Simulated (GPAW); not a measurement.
# Work function of Al(100) against the slab's thickness (PBEsol, GPAW)

How thick must a slab of Al(100) be for a steady work function?

All values are computed: GPAW 26.7.0, PBEsol, plane waves, scalar-relativistic unless marked; slabs or sheets with vacuum, the vacuum level from the planar mean of the electrostatic potential. 1×1 cells on a fixed bulk lattice, outer layers relaxed.

| layers | thickness (Å) | work function (eV) |
| --- | --- | --- |
| 4 | 6.1 | 4.29 |
| 5 | 8.2 | 4.34 |
| 6 | 10.2 | 4.31 |
| 7 | 12.2 | 4.31 |
| 8 | ? | ? |
| 10 | 18.4 | 4.36 |

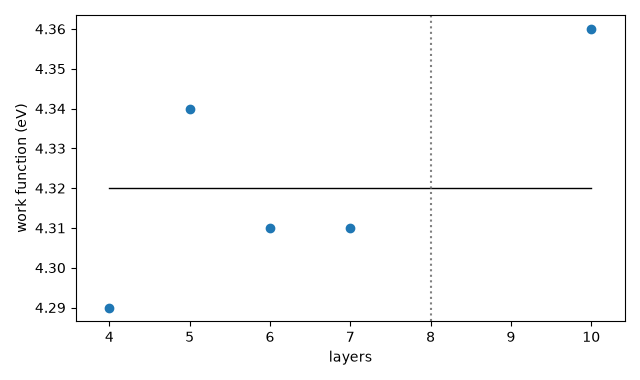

The shown rows (points), the fit (line) and the place of the withheld row (dotted).

**Fit.** The shown values lie within 0.04 eV of their mean, 4.32 eV, with no steady drift. The mean serves as the estimate. Confinement across the slab splits the bands into subbands, and the work function moves a little each time one crosses the Fermi level.

**The withheld row.** The prediction is the mean = 4.32 eV. The run gave thickness 14.2 Å, work function 4.31 eV. The miss in work function is -0.01 eV, within the scatter of the fitted rows.

The k-mesh adds scatter of its own.

Measured cost of this study's runs, whether or not they are used above (GPAW, PBEsol, Al, cutoff 420 eV), all on 2 MPI ranks of Intel Xeon at 2.80GHz (Skylake/Cascade Lake), shared host:

| run | atoms | k-mesh | wall time |
| --- | --- | --- | --- |
| relaxation | 4 | 10×10×1 | 30 s |
| SCF and bands | 4 | 14×14×1 | 33 s |
| relaxation | 5 | 10×10×1 | 67 s |
| SCF and bands | 5 | 14×14×1 | 53 s |
| relaxation | 6 | 10×10×1 | 63 s |
| SCF and bands | 6 | 14×14×1 | 59 s |
| relaxation | 7 | 10×10×1 | 68 s |
| SCF and bands | 7 | 14×14×1 | 57 s |
| relaxation | 8 | 10×10×1 | 78 s |
| SCF and bands | 8 | 14×14×1 | 94 s |
| relaxation | 10 | 10×10×1 | 4.5 min |
| SCF and bands | 10 | 14×14×1 | 2.4 min |
